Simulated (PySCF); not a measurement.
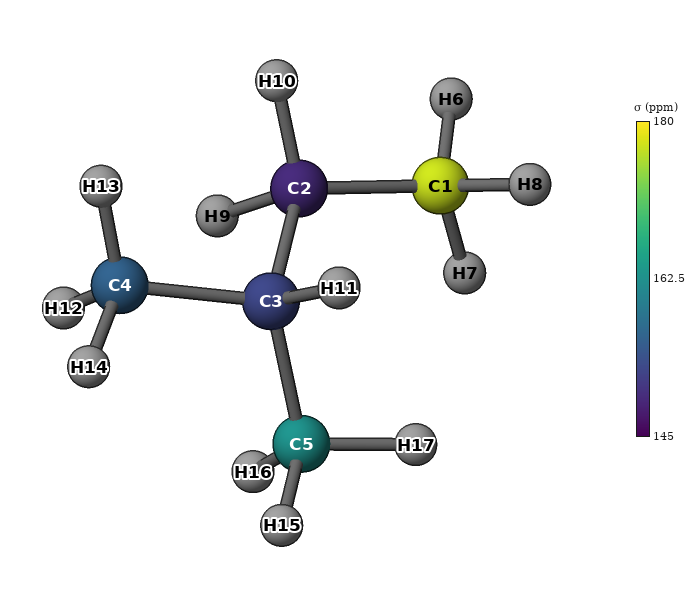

Atoms are coloured by their isotropic NMR shieldings (C only, the others grey). Geometry: a distorted geometry made from a computed GFN2-xTB structure, not a minimum. Properties computed with GIAO PBE0/pcSseg-1 NMR shielding, non-relativistic, gas phase (PySCF 2.14.0).

Give the isotropic NMR shieldings of the C atoms atom by atom.

| atom | σ (ppm) |
| --- | --- |
| C1 | 177.2 |
| C2 | 149.3 |
| C3 | 152.7 |
| C4 | 156.1 |
| C5 | 162.8 |

The PBE0/pcSseg-1 NMR shielding run behind this (17 atoms in its input) took 15 s of wall time on one thread (processor not recorded).
